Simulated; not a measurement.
**SiC: single-point calculation**

The run: single-point calculation of SiC (I4/mmm, 2 atoms in the cell). Method and program: DFT PBE, scalar-relativistic, plane waves, PAW, spin-polarised.

The structure was made by swapping elements on the sites of another compound; it need not be a known phase. It belongs to a series of runs on one base structure; here: CoO type (I4/mmm, No. 139). Figures and captions count atoms from 1; the log counts them from 0 in places.

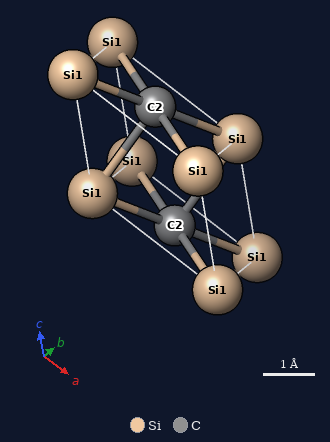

The input geometry (ball-and-stick view of the cell of the calculation, seen slightly off an axis; atoms are numbered from 1 in the order of the input). Near neighbours in the crystal (not all of them lie inside the picture): Si has 6 C at 2.19 to 2.22 Å; C has 6 Si at 2.19 to 2.22 Å.

### The input
```yaml
crystal:
  lattice:
    - [-1.5689450092, 1.5689450092, 2.1924131066]
    - [1.5689450092, -1.5689450092, 2.1924131066]
    - [1.5689450092, 1.5689450092, -2.1924131066]
  atoms:
    - { symbol: Si, position: [0.0, 0.0, 0.0] }
    - { symbol: C, position: [0.5, 0.5, 0.0], spin: 1.0 }
basis:
  ecutwfc: 420
kpoints:
  mp_grid: { grid: [8, 8, 8] }
hamiltonian:
  xc: pbe
scf:
  occupations: { method: gaussian, width: 0.1 }
  lower_state_search: "off"
output:
  forces: true
  stress: true
  eigenvalues: true
  populations: true
magnetization:
  spin_polarized: true
```

Launch command:
```bash
dft run input.yaml --threads 1 --pin off --max-ram 2560MiB --backend cpu --events-out ev --progress --plain --runs-dir out
```

### The program's output
```
Engine: dft, aarch64-unknown-linux-gnu
Pseudopotentials: kind: paw
Pseudopotential: Si, paw, valence charge 4, recommended cutoff 420 eV (normal), Si.paw
Pseudopotential: C, paw, valence charge 4, recommended cutoff 420 eV (normal), C.paw
Functional definition: PBE
  parameter kappa = 0.804
  parameter beta = 0.06672455060314922
  exchange = pbe_x(kappa = kappa, mu = beta*pi^2/3)
  correlation = pbe_c(beta = beta)
Crystal: 2 atoms, lattice volume = 21.587 Å³
Basis set: ecut = 420 eV, 411 PW (Γ), exchange–correlation on 48×48×48 points (8 copies of the dense FFT grid, shifted against one another)
Bands: 9, of which v1, the nominal top of the filled ones, is band 4 counted from 1 (3 counted from 0)
Symmetry: 16 space group operations
Space group: I4/mmm (ITA 139), of the structure as read, at distance tolerance 2.8e-5 Å
Magnetic group: BNS 139.531 (UNI 1191), of the structure as read, at distance tolerance 2.8e-5 Å
k-points: 59 of 512
Non-local potential: Si, projectors of the file, l = 0: 2, l = 1: 2, l = 2: 2
Non-local potential: C, projectors of the file, l = 0: 2, l = 1: 2, l = 2: 1
PAW form: soft (Blöchl's): semilocal exchange-correlation on the pseudo side does not see the compensation charge
PAW one-centre angular grid: Si, 110 points (default); XC on 64 Gauss nodes
PAW one-centre angular grid: C, 110 points (default); XC on 64 Gauss nodes
Initial density: superposition of atomic densities (chi_scale 0.1, normalization cell)
Starting moments: Σ|m| = 1 μB on 1 of 2 sites
Initial wavefunctions: pseudopotential atomic-orbital guess
Functional: x = pbe(κ = 0.804, μ = 0.2195149727645171), c = pbe(β = 0.06672455060314922)
SCF iter   1: F=—  HF=-885.696067 eV  |F-HF|=—  |Δ(HF+E_count)|=         —  Δρ=7.69e-2 (↑3.89e-2 ↓7.69e-2)  dr2=3.34e0  dr2_m=1.84e-1  M=0.129 μB ∫|m|=0.292 μB  β_m=0.30  ethr=3.10e-3  ⟨swp⟩=4.9  Hψ=7243  notcnv=0
preconditioner: auto → none  [metal: Δε(μ)=0.087 eV  Ē_g=13.639 eV  σ=0.100 eV  W_gap=0.46  n_scr=0 (ndim 8)  ℏωp=22.6 eV  f_vac=0.000  D(μ)=0.40/eV (n_scr^D=0)]
SCF iter   2: F=—  HF=-884.927974 eV  |F-HF|=—  |Δ(HF+E_count)|=   7.68e-1  Δρ=3.02e-2 (↑2.31e-2 ↓3.02e-2)  dr2=1.84e-1  dr2_m=9.88e-2  M=0.131 μB ∫|m|=0.271 μB  β_m=0.30  ethr=3.10e-3  ⟨swp⟩=2.4  Hψ=2878  notcnv=0  defer=105
SCF iter   3: F=—  HF=-884.949363 eV  |F-HF|=—  |Δ(HF+E_count)|=   2.14e-2  Δρ=2.03e-2 (↑2.03e-2 ↓1.76e-2)  dr2=3.34e-2  dr2_m=5.57e-2  M=0.128 μB ∫|m|=0.236 μB  β_m=0.30  ethr=2.30e-3  ⟨swp⟩=2.4  Hψ=1638  notcnv=0  defer=105
SCF iter   4: F=—  HF=-884.979821 eV  |F-HF|=—  |Δ(HF+E_count)|=   3.05e-2  Δρ=1.35e-2 (↑1.35e-2 ↓1.25e-2)  dr2=8.35e-4  dr2_m=3.33e-2  M=0.108 μB ∫|m|=0.201 μB  β_m=0.30  ethr=4.17e-4  ⟨swp⟩=3.0  Hψ=1840  notcnv=0  defer=101
SCF iter   5: F=—  HF=-884.994146 eV  |F-HF|=—  |Δ(HF+E_count)|=   1.43e-2  Δρ=1.03e-2 (↑1.02e-2 ↓1.03e-2)  dr2=1.21e-4  dr2_m=2.08e-2  M=0.093 μB ∫|m|=0.173 μB  β_m=0.30  ethr=1.04e-5  ⟨swp⟩=1.9  Hψ=1343  notcnv=0  defer=101
SCF iter   6: F=—  HF=-885.002960 eV  |F-HF|=—  |Δ(HF+E_count)|=   8.81e-3  Δρ=8.12e-3 (↑8.08e-3 ↓8.12e-3)  dr2=1.54e-6  dr2_m=1.30e-2  M=0.083 μB ∫|m|=0.151 μB  β_m=0.30  ethr=1.52e-6  ⟨swp⟩=2.1  Hψ=1466  notcnv=0  defer=101
Mixer restart at iter 6: flushing history
spin-set hold released at iteration 6 (site moments contracting): the magnetisation degrees of freedom join the quasi-Newton model from the next iteration; the mixer history was flushed
SCF iter   7: F=—  HF=-885.008388 eV  |F-HF|=—  |Δ(HF+E_count)|=   5.43e-3  Δρ=6.45e-3 (↑6.43e-3 ↓6.45e-3)  dr2=1.00e-6  dr2_m=8.22e-3  M=0.076 μB ∫|m|=0.132 μB  β_m=0.56  ethr=1.93e-8  ⟨swp⟩=3.1  Hψ=1982  notcnv=0  defer=101
SCF iter   8: F=—  HF=-885.018128 eV  |F-HF|=—  |Δ(HF+E_count)|=   9.74e-3  Δρ=1.82e-3 (↑1.82e-3 ↓1.82e-3)  dr2=1.21e-6  dr2_m=6.55e-4  M=0.034 μB ∫|m|=0.055 μB  β_m=0.82  ethr=1.25e-8  ⟨swp⟩=4.7  Hψ=2453  notcnv=0  defer=101
SCF iter   9: F=—  HF=-885.019295 eV  |F-HF|=—  |Δ(HF+E_count)|=   1.17e-3  Δρ=2.66e-4 (↑2.23e-4 ↓2.66e-4)  dr2=1.50e-6  dr2_m=1.14e-5  M=0.005 μB ∫|m|=0.008 μB  β_m=0.91  ethr=1.25e-8  ⟨swp⟩=3.5  Hψ=2168  notcnv=0  defer=98
SCF iter  10: F=—  HF=-885.019320 eV  |F-HF|=—  |Δ(HF+E_count)|=   2.51e-5  Δρ=4.76e-5 (↑4.76e-5 ↓3.28e-5)  dr2=2.57e-7  dr2_m=2.75e-7  M=0.000 μB ∫|m|=0.000 μB  β_m=0.93  ethr=1.25e-8  ⟨swp⟩=3.1  Hψ=1785  notcnv=0  defer=98
SCF iter  11: F=—  HF=-885.019321 eV  |F-HF|=—  |Δ(HF+E_count)|=   5.73e-7  Δρ=2.36e-5 (↑2.36e-5 ↓2.00e-5)  dr2=3.47e-7  dr2_m=3.06e-8  M=0.000 μB ∫|m|=0.000 μB  β_m=0.83  ethr=1.25e-9  ⟨swp⟩=8.5  Hψ=5733  notcnv=0
iter 12 did not close the SCF: its close was put off for a magnetic moment that had not settled (scf_convergence_deferred on its scf_iter line)
SCF iter  12: F=-885.019321 eV  HF=-885.019321 eV  |F-HF|=3.41e-8  |Δ(HF+E_count)|=   4.16e-8  Δρ=1.04e-5 (↑8.62e-6 ↓1.04e-5)  dr2=5.63e-8  dr2_m=7.45e-9  M=0.000 μB ∫|m|=0.000 μB  β_m=0.73  ethr=1.25e-9  ⟨swp⟩=2.7  Hψ=4014  notcnv=0
iter 13 did not close the SCF: its close was put off for a magnetic moment that had not settled (scf_convergence_deferred on its scf_iter line)
SCF iter  13: F=-885.019321 eV  HF=-885.019321 eV  |F-HF|=2.16e-9  |Δ(HF+E_count)|=   3.22e-9  Δρ=3.87e-6 (↑3.87e-6 ↓3.04e-6)  dr2=4.93e-9  dr2_m=1.45e-9  M=0.000 μB ∫|m|=0.000 μB  β_m=0.87  ethr=7.04e-10  ⟨swp⟩=2.0  Hψ=3194  notcnv=0
iter 14 did not close the SCF: its close was put off for a magnetic moment that had not settled (scf_convergence_deferred on its scf_iter line)
SCF iter  14: F=-885.019321 eV  HF=-885.019321 eV  |F-HF|=5.68e-12  |Δ(HF+E_count)|=   1.39e-9  Δρ=8.30e-7 (↑8.30e-7 ↓6.08e-7)  dr2=1.13e-10  dr2_m=8.31e-11  M=0.000 μB ∫|m|=0.000 μB  β_m=0.93  ethr=6.17e-11  ⟨swp⟩=1.3  Hψ=2997  notcnv=0
SCF iter  15: F=-885.019321 eV  HF=-885.019321 eV  |F-HF|=9.09e-13  |Δ(HF+E_count)|=  1.18e-10  Δρ=1.05e-7 (↑1.05e-7 ↓8.16e-8)  dr2=6.86e-13  dr2_m=1.59e-12  M=0.000 μB ∫|m|=0.000 μB  ethr=1.41e-12  ⟨swp⟩=1.0  Hψ=2963  notcnv=0
WARN: the starting moments were not kept: the SCF closed with an absolute magnetisation of 2.2e-6 μB, where they sum to 1 μB in size (1 site). That is at most 0.1 of that sum. Measured as dr2_m measures the in/out step, that magnetisation stands 2.3e-12 eV from none, at or under the dr2_threshold of 1.0e-7 eV: it is no larger than a step whose dr2_m would equal this threshold. The system may hold no moment; this SCF shows only that its start led to no more than that. To try another start: raise the starting moments (crystal.atoms[].spin, magnetization.per_species, magnetization.initial_magnetization, or on a non-collinear deck that types none of these the spinor_matrix: blocks that start its atoms; where the total moment is fixed, keep their sum and leave initial_magnetization as it is; typed ones take the place of any that the run laid by itself, positive ones on a crystal's lanthanoids without a Hubbard term where scf.initial_density.shell_occupations: [] is typed) or, if the notice of its spin-set hold's release reads "site moments contracting" or "site moments show no strong build", lengthen the hold (scf.mixing.spin_hold: { on: { confirm: 4 } }). Each may lead to a state that holds a moment. A second SCF, from the converged charge density, with the starting moments and any scf.initial_density.shell_occupations laid on it anew, would have followed, and was not run: the deck does not ask for one (magnetization.retry_lost_moments is false, the default). To let it run, set magnetization.retry_lost_moments: true and run the deck again, where that key's refused combinations let it; where memory then withholds it, that run's warning says so.
SCF 1 converged in 15 iterations: F = -885.019321 eV  dr2 = 6.86e-13
  greatest PAW one-centre occupation: 0.645 electrons in one spin orbital (limit 2), on the C atom at site 1 (counted from 0), in its partial waves of l = 0
```

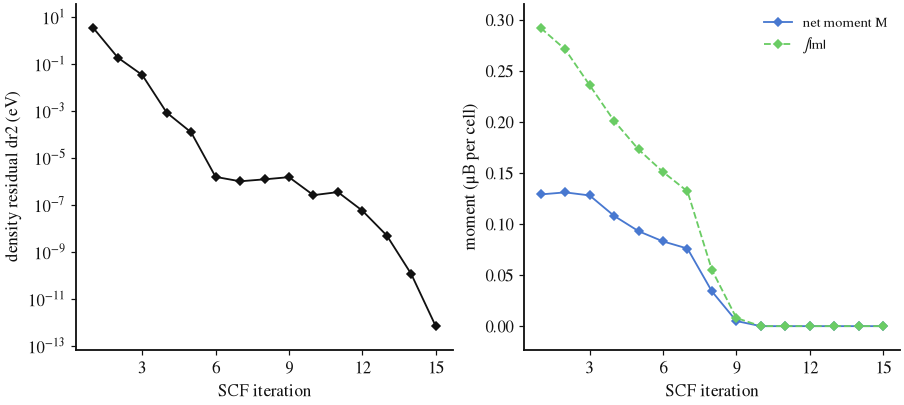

Convergence of the self-consistent field: density residual dr2 and magnetic moment against the SCF iteration. The residual falls almost steadily, with no more than small rises. The net moment goes from 0.1 to 0.0 μB per cell, and ∫|m| falls to zero.

```
SCF converged after 15 iterations
Magnetization: 0.0000 μB (4.0000 up, 4.0000 down)
Absolute magnetization: 0.0000 μB (∫|ρ↑−ρ↓|, with the PAW one-centre terms)
Spin contamination: 0.0000 ħ² per cell (⟨S²⟩ above its minimum at these occupations)
Per-site moments (μB) at R_I (Å): [(-1.3320261019897113e-7, 0.9043704064725), (1.6335827754562954e-6, 0.9043704064725)]
Free energy (F): -885.019321 eV
Harris-Foulkes:  -885.019321 eV  (|F-HF|=9.09e-13)
Internal energy: -885.015615 eV  (E = F + TS)
E sigma→0 (E₀):  -885.017468 eV
Entropy (-TS):   -0.003706 eV (-1.853 meV/atom)
Fermi energy:    9.960972 eV
--- Per-component energies (eV) ---
  E_band       = 31.533525
  E_kinetic    = 124.644292
  E_local      = -71.008895  (includes V_loc(G=0)·N_el)
  E_nonlocal   = 48.928155
  E_hartree    = 20.760129
  E_xc         = -102.026814
  E_vxc        = -104.935269  (∫ρ·V_xc dr)
  E_paw        = -610.534187  (= ΣΔE_a)
  E_vpaw       = -7.615036  (= ΣTr[D̂ρ^β])
  E_aug_tail   = 0.000012  (compensation charges beyond the density's cutoff)
  E_ewald      = -295.778308
  E_smearing   = -0.003706  (= −TS)
  E_closure    = 0.000000  (closes the sum)
  Σ components = -885.019321   (vs F -885.019321, Δ=0.00e0)
--- Forces (eV/Å), atoms counted from 1 ---
  atom   1  Si     0.00000000     0.00000000     0.00000000
  atom   2  C     -0.00000000    -0.00000000     0.00000000
  max |Σ_I F_I| component: 2.42e-30 eV/Å
--- Stress (GPa, compression-positive) ---
      -35.840653       0.000000      -0.000000
        0.000000     -35.840653      -0.000000
        0.000000       0.000000     -35.690132
  P = ⅓ Tr σ = -35.7905 GPa (-357.905 kbar)
--- Band table (eV; the first three rows and the last of 118) ---
  k-point 0 ↑: bands = ["-5.6361", "9.8820", "10.0645", "10.0645", "13.3357", "18.7776", "18.7776", "18.9229", "19.6343"]
  k-point 1 ↑: bands = ["-5.2205", "8.7714", "9.1720", "9.3608", "14.5371", "16.2822", "17.3189", "19.0640", "19.3230"]
  k-point 2 ↑: bands = ["-3.9953", "6.7768", "7.8988", "8.0933", "11.2355", "15.3438", "17.9433", "19.7790", "20.2086"]
  k-point 58 ↓: bands = ["-0.2145", "2.4199", "6.6193", "6.6193", "7.4388", "13.5249", "21.3391", "21.3391", "21.9495"]
--- Löwdin populations: 2 sites ---
  site symbol       q [e]    m [muB]
     0     Si      3.0614    -0.0000
     1      C      4.8482     0.0000
  spilling = 0.011305 (of n_electrons = 8.000000)
```

### File populations.tsv
```
# site	symbol	l	j	q_up	q_dn
# orbitals = lowdin
# n_electrons = 8.000000
# spilling = 0.011305
0	Si	0_3S	-	0.546229	0.546229
0	Si	1_3P	-	0.984472	0.984472
1	C	0_2S	-	0.675798	0.675798
1	C	1_2P	-	1.748280	1.748278
```

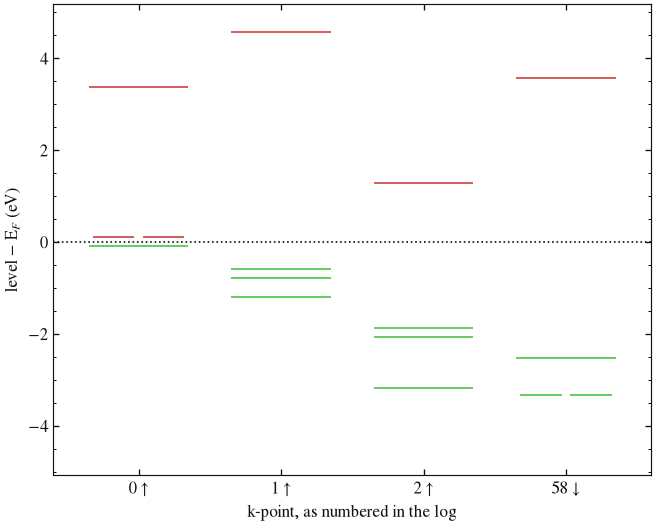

Kohn–Sham levels near the Fermi level (dotted) at the few k-points that the log prints; levels within 0.02 eV of each other stand side by side. The system is metallic on the full mesh.

### Summary

```json
{"quantity": "outcome", "value": "converged"}
{"quantity": "space group (tolerance 0.01 Å)", "value": "I4/mmm (139)"}
{"quantity": "electrons treated", "value": "8"}
{"quantity": "free energy", "value": "−885.0193 eV"}
{"quantity": "Fermi energy", "value": "9.961 eV"}
{"quantity": "gap on the k-point mesh", "value": "none (metallic)"}
{"quantity": "net moment of the cell", "value": "0.00 μB"}
{"quantity": "integrated absolute moment", "value": "0.00 μB"}
{"quantity": "pressure", "value": "−35.79 GPa"}
{"quantity": "largest force (length of the vector)", "value": "under 0.001 eV/Å"}
{"quantity": "hardware", "value": "1 thread of Arm Neoverse V1, 24 GiB of memory available, shared host"}
{"quantity": "wall time", "value": "3.7 s"}
{"quantity": "peak memory", "value": "0.26 GiB"}
```

### Remarks

The program warns: some starting moments were not kept. The cell is under a tension of 36 GPa at this level, so it is not at its equilibrium volume.
